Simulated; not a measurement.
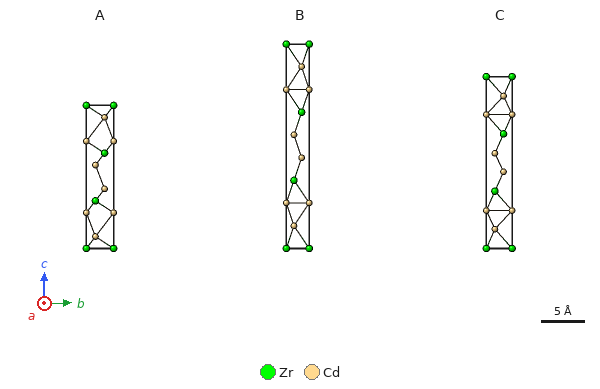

3 geometries from one relaxation of a crystal of ZrCd$_{2}$ (built on the cadmium chloride_166 type) (coarse preliminary run), in shuffled order. Style: ball-and-stick. Shown: the conventional cell (3 times the calculation's cell), along the a axis. Lengths and directions refer to the drawn axes.

Case: cadmium chloride type (R-3m, No. 166).

Level of theory: DFT PBE, scalar-relativistic, plane waves, PAW. (plane-wave cutoff 420 eV; k-point mesh 6 × 6 × 6; occupations gaussian; smearing width 0.1 eV; no spin polarisation; cell and atoms relaxed; force threshold 0.04 eV/Å; at most 70 steps)

**Put them in the order of the run, from the start to the converged end.**

A, C, B. They are steps 0, 5, 17, at +4.004 eV per cell of the calculation, +0.405 eV per cell of the calculation relative to the last. After 13 accepted moves (17 points after the start) the energy has fallen by 4.004 eV per cell of the calculation. The largest force component goes from 5.3 to 0.0049 eV/Å. Pressure: 29.90 GPa at the start and 0.17 GPa at the end. The line search rejected the trial step at point 13 of the run, counted from 0. The SCF was repeated 3 times at an unchanged geometry on a basis and grid sized afresh for the cell, which shifted the energy by 89.6 meV per cell of the calculation at most. The largest moves relative to the cell, 0.65 Å, are those of Cd atoms. Zr stays in place. Cell: a = b 3.699 → 3.099 Å (−16.2 %), c 16.756 → 23.942 Å (+42.9 %). Volume +0.3 %. Near-neighbour distances that change, for instance: Cd–Zr 2.551 → 3.194 Å, Cd–Cd 3.699 → 3.099 Å, Zr–Zr 3.699 → 3.099 Å, Cd–Cd 3.516 → 3.230 Å. Among the angles between lasting bonds that change: Zr–Cd–Zr 92.9° → 58.0°, Zr–Cd–Cd 85.8° → 112.3°, Zr–Cd–Cd 133.5° → 147.7°. The space group stays R-3m (No. 166). The run took 31 s on 1 thread of Intel(R) Xeon(R) 6975P-C (Granite Rapids), with other jobs on the host, peak memory 0.44 GiB.
